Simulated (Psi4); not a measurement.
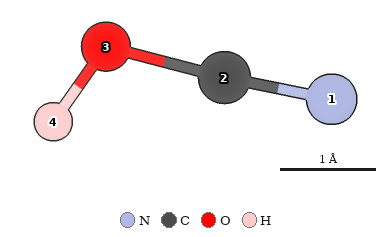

Fig. 1: The structure as given in the input (ball-and-stick view, seen on its broad side; atoms are numbered from 1 in the order of the input).

CHNO: single-point calculation

CHNO, computed with CAM-B3LYP/cc-pVQZ, RKS (Psi4 1.11).

The geometry comes from this level: PBE0-D4/def2-TZVP.

**The input (calc.py)**
```python
import psi4

psi4.set_memory(1600000000)
psi4.set_num_threads(1)
psi4.core.set_output_file('run.log', False)

molecule = psi4.geometry("""
0 1
N     -1.343020    -0.163260     0.884430
C     -0.431900     0.072570     0.218870
O      0.558270     0.398850    -0.541130
H      1.216640    -0.308160    -0.562170
symmetry c1
""")

psi4.set_options(dict(basis='cc-pVQZ', puream=True, scf_type='df', dft_radial_points=99, dft_spherical_points=590))

e_tot = psi4.energy("cam-b3lyp", molecule=molecule)
print(f'cam-b3lyp energy: {e_tot:.10f} Eh')
```

Run on 1 thread of Intel Xeon @ 2.70GHz, 189 GiB of memory available, shared host.

Launched with:
```bash
python calc.py
```

**What the program printed**
```
=> Loading Basis Set <=

    Name: CC-PVQZ
    Role: ORBITAL
    Keyword: BASIS

         ---------------------------------------------------------
                                   SCF
                              RKS Reference
                        1 Threads,   1525 MiB Core
         ---------------------------------------------------------

  ==> Geometry <==

    Molecular point group: c1
    Full point group: C1

    Geometry (in Angstrom), charge = 0, multiplicity = 1:

       Center              X                  Y                   Z               Mass
    ------------   -----------------  -----------------  -----------------  -----------------
         N           -1.021352624325    -0.271470915606     0.749813744590    14.003074004430
         C           -0.110232624325    -0.035640915606     0.084253744590    12.000000000000
         O            0.879937375675     0.290639084394    -0.675746255410    15.994914619570
         H            1.538307375675    -0.416370915606    -0.696786255410     1.007825032230

  Running in c1 symmetry.

  Rotational constants: A =     22.59764  B =      0.35790  C =      0.35232 [cm^-1]
  Rotational constants: A = 677460.21366  B =  10729.67377  C =  10562.38579 [MHz]
  Nuclear repulsion =   58.447671376980438

  Charge       = 0
  Multiplicity = 1
  Electrons    = 22
  Nalpha       = 11
  Nbeta        = 11

  ==> Algorithm <==

  SCF Algorithm Type is DF.
  DIIS enabled.
  MOM disabled.
  Fractional occupation disabled.
  Guess Type is SAD.
  Energy threshold   = 1.00e-06
  Density threshold  = 1.00e-06
  Integral threshold = 1.00e-12

  ==> Primary Basis <==

  Basis Set: CC-PVQZ
    Blend: CC-PVQZ
    Number of shells: 55
    Number of basis functions: 195
    Number of Cartesian functions: 245
    Spherical Harmonics?: true
    Max angular momentum: 4

  ==> DFT Potential <==

   => LibXC <=

    Version 7.1.2

   => Composite Functional: CAM-B3LYP <=

    CAM-B3LYP Hyb-GGA Exchange-Correlation Functional

    Deriv               =              1
    GGA                 =           TRUE
    Meta                =          FALSE

    Exchange Hybrid     =           TRUE
    MP2 Hybrid          =          FALSE

   => Exchange Functionals <=

    0.3500         Becke 88 [omega = 0.3300]
    0.4600   Short-range recipe for B88 functional - erf [omega = 0.3300]

   => Exact (HF) Exchange <=

    0.4600            HF,LR [omega = 0.3300]
    0.1900               HF

   => Correlation Functionals <=

    0.1900   Vosko, Wilk & Nusair (VWN5)
    0.8100   Lee, Yang & Parr

   => LibXC Density Thresholds  <==

    XC_HYB_GGA_XC_CAM_B3LYP:  1.00E-14

   => Molecular Quadrature <=

    Radial Scheme          =       TREUTLER
    Pruning Scheme         =           NONE
    Nuclear Scheme         =       TREUTLER

    Blocking Scheme        =         OCTREE
    BS radius alpha        =              1
    Pruning alpha          =              1
    Radial Points          =             99
    Spherical Points       =            590
    Total Points           =         224885
    Total Blocks           =           1678
    Max Points             =            256
    Max Functions          =            195
    Weights Tolerance      =       1.00E-15

   => Loading Basis Set <=

    Name: (CC-PVQZ AUX)
    Role: JKFIT
    Keyword: DF_BASIS_SCF

  ==> Integral Setup <==

  DFHelper Memory: AOs need 0.320 GiB; user supplied 0.320 GiB.
  SCF_SUBTYPE=INCORE selected. In-core MEM_DF algorithm will be used.
  Using in-core AOs.

  ==> MemDFJK: Density-Fitted J/K Matrices <==

    J tasked:                   Yes
    K tasked:                   Yes
    wK tasked:                  Yes
    Omega:                3.300E-01
    Memory [MiB]:               328
    Algorithm:                 Core
    Schwarz Cutoff:           1E-12
    Mask sparsity (%):       1.2097
    Fitting Condition:        1E-10

   => Auxiliary Basis Set <=

  Basis Set: (CC-PVQZ AUX)
    Blend: CC-PVQZ-JKFIT
    Number of shells: 97
    Number of basis functions: 369
    Number of Cartesian functions: 492
    Spherical Harmonics?: true
    Max angular momentum: 5

  Cached 50.0% of DFT collocation blocks in 0.513 [GiB].

  Minimum eigenvalue in the overlap matrix is 2.0665679437E-04.
  Reciprocal condition number of the overlap matrix is 3.2153715022E-05.
    Using symmetric orthogonalization.

  ==> Pre-Iterations <==

  SCF Guess: Superposition of Atomic Densities via on-the-fly atomic UHF (no occupation information).

   -------------------------
    Irrep   Nso     Nmo
   -------------------------
     A        195     195
   -------------------------
    Total     195     195
   -------------------------

  ==> Iterations <==

                           Total Energy        Delta E     RMS |[F,P]|

   @DF-RKS iter SAD:  -167.99949828360923   -1.67999e+02   0.00000e+00
   @DF-RKS iter   1:  -168.44062947757737   -4.41131e-01   3.82083e-03 DIIS/ADIIS
   @DF-RKS iter   2:  -168.26182154428406    1.78808e-01   4.93761e-03 DIIS/ADIIS
   @DF-RKS iter   3:  -168.63597464882218   -3.74153e-01   1.03699e-03 DIIS/ADIIS
   @DF-RKS iter   4:  -168.65138199117857   -1.54073e-02   2.47858e-04 DIIS/ADIIS
   @DF-RKS iter   5:  -168.65204348648510   -6.61495e-04   8.05421e-05 DIIS
   @DF-RKS iter   6:  -168.65213457442121   -9.10879e-05   1.11120e-05 DIIS
   @DF-RKS iter   7:  -168.65213708401927   -2.50960e-06   1.99725e-06 DIIS
   @DF-RKS iter   8:  -168.65213721826865   -1.34249e-07   4.10769e-07 DIIS
  Energy and wave function converged.

  ==> Post-Iterations <==

   Electrons on quadrature grid:
      Ntotal   =   22.0000000190 ; deviation = 1.900e-08

    Orbital Energies [Eh]
    ---------------------

    Doubly Occupied:

       1A    -19.315725     2A    -14.392515     3A    -10.349541
       4A     -1.238802     5A     -0.998206     6A     -0.755645
       7A     -0.593377     8A     -0.553683     9A     -0.449819
      10A     -0.408266    11A     -0.385389

    Virtual:

      12A      0.008605    13A      0.089891    14A      0.117998
      15A      0.125179    16A      0.209252    17A      0.237769
      18A      0.260247    19A      0.291917    20A      0.310538
      21A      0.369923    22A      0.382749    23A      0.395985
      24A      0.434059    25A      0.438674    26A      0.481708
      27A      0.562904    28A      0.587327    29A      0.633704
      30A      0.651967    31A      0.728522    32A      0.846239
      33A      0.884209    34A      0.907507    35A      0.937320
      36A      0.976836    37A      1.003157    38A      1.024900
      39A      1.115788    40A      1.197268    41A      1.221031
      42A      1.229190    43A      1.272794    44A      1.292106
      45A      1.301080    46A      1.318815    47A      1.359360
      48A      1.430729    49A      1.460104    50A      1.588840
      51A      1.661122    52A      1.672844    53A      1.735721
      54A      1.834449    55A      1.878938    56A      1.921073
      57A      1.972625    58A      2.005432    59A      2.084076
      60A      2.118699    61A      2.156690    62A      2.217521
      63A      2.267429    64A      2.316539    65A      2.360272
      66A      2.426569    67A      2.429164    68A      2.478656
      69A      2.490644    70A      2.576171    71A      2.604230
      72A      2.664928    73A      2.671876    74A      2.733567
      75A      2.817571    76A      2.839022    77A      2.875159
      78A      2.963616    79A      2.998545    80A      3.079924
      81A      3.130322    82A      3.180985    83A      3.225751
      84A      3.347435    85A      3.348854    86A      3.425528
      87A      3.480628    88A      3.728361    89A      3.743783
      90A      3.775573    91A      3.884357    92A      4.005943
      93A      4.040281    94A      4.126581    95A      4.214163
      96A      4.243264    97A      4.268866    98A      4.374816
      99A      4.400929   100A      4.529156   101A      4.706595
     102A      4.779027   103A      4.820656   104A      4.841975
     105A      4.900765   106A      5.044918   107A      5.164322
     108A      5.339005   109A      5.627764   110A      5.644388
     111A      5.667365   112A      5.684310   113A      5.690561
     114A      5.706527   115A      5.775290   116A      5.825955
     117A      5.903705   118A      5.920115   119A      5.941179
     120A      6.015452   121A      6.134228   122A      6.155858
     123A      6.241802   124A      6.343950   125A      6.378291
     126A      6.503418   127A      6.863325   128A      6.892532
     129A      6.933680   130A      6.933947   131A      7.044536
     132A      7.205496   133A      7.256876   134A      7.371138
     135A      7.375485   136A      7.469973   137A      7.497910
     138A      7.654554   139A      7.764101   140A      7.851280
     141A      7.875426   142A      7.924441   143A      8.000847
     144A      8.163078   145A      8.205611   146A      8.282901
     147A      8.404419   148A      8.423462   149A      8.440831
     150A      8.538502   151A      8.542266   152A      8.542494
     153A      8.572596   154A      8.582980   155A      8.686884
     156A      8.770991   157A      8.867564   158A      8.888874
     159A      9.009140   160A      9.191311   161A      9.291977
     162A      9.664731   163A      9.692425   164A      9.692558
     165A      9.961745   166A     10.079014   167A     10.093233
     168A     10.107054   169A     10.273567   170A     10.480084
     171A     10.610994   172A     10.804980   173A     10.979707
     174A     11.013788   175A     11.121050   176A     11.298417
     177A     11.347375   178A     11.410904   179A     11.427735
     180A     11.628522   181A     11.768985   182A     11.807659
     183A     12.009299   184A     12.233433   185A     12.808292
     186A     13.141787   187A     13.462694   188A     13.528419
     189A     13.940331   190A     14.076312   191A     14.509288
     192A     16.013646   193A     24.067167   194A     31.422886
     195A     42.721436

    Final Occupation by Irrep:
              A
    DOCC [    11 ]
    NA   [    11 ]
    NB   [    11 ]

  @DF-RKS Final Energy:  -168.65213721826865

   => Energetics <=

    Nuclear Repulsion Energy =             58.4476713769804377
    One-Electron Energy =                -344.6310840727048799
    Two-Electron Energy =                 133.1098404882300485
    DFT Exchange-Correlation Energy =     -15.5785650107742644
    Empirical Dispersion Energy =           0.0000000000000000
    VV10 Nonlocal Energy =                  0.0000000000000000
    Total Energy =                       -168.6521372182686491

Computation Completed

Properties will be evaluated at   0.000000,   0.000000,   0.000000 [a0]

Properties computed using the SCF density matrix

 Multipole Moments:

 ------------------------------------------------------------------------------------
     Multipole            Electronic (a.u.)      Nuclear  (a.u.)        Total (a.u.)
 ------------------------------------------------------------------------------------

 L = 1.  Multiply by 2.5417464519 to convert [e a0] to [Debye]
 Dipole X            :         -0.0581904            1.4493108            1.3911204
 Dipole Y            :          0.1308069           -0.3881500           -0.2573432
 Dipole Z            :         -0.0339450           -0.6586406           -0.6925856
 Magnitude           :                                                    1.5751560

 ------------------------------------------------------------------------------------

	total time  =         22 seconds =       0.37 minutes
```

**Standard output**
```
cam-b3lyp energy: -168.6521372183 Eh
```

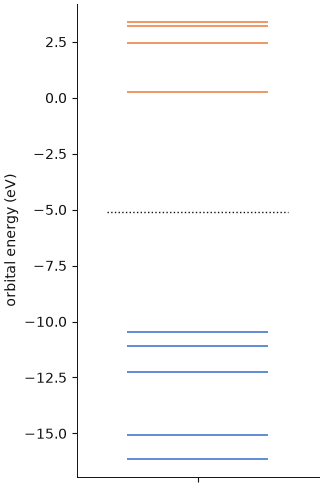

Fig. 2: Orbital energies near the frontier; the dotted line parts filled from empty levels, and levels within 0.02 eV of each other stand side by side. Highest filled −10.49 eV, lowest empty 0.23 eV, 10.72 eV apart.

**Summary**

- outcome: converged
- total energy: −168.652137 hartree
- basis functions: 195
- HOMO: −10.49 eV
- LUMO: 0.23 eV
- dipole moment: 4.00 D
- wall time: 24 s
- peak memory: 1.1 GiB
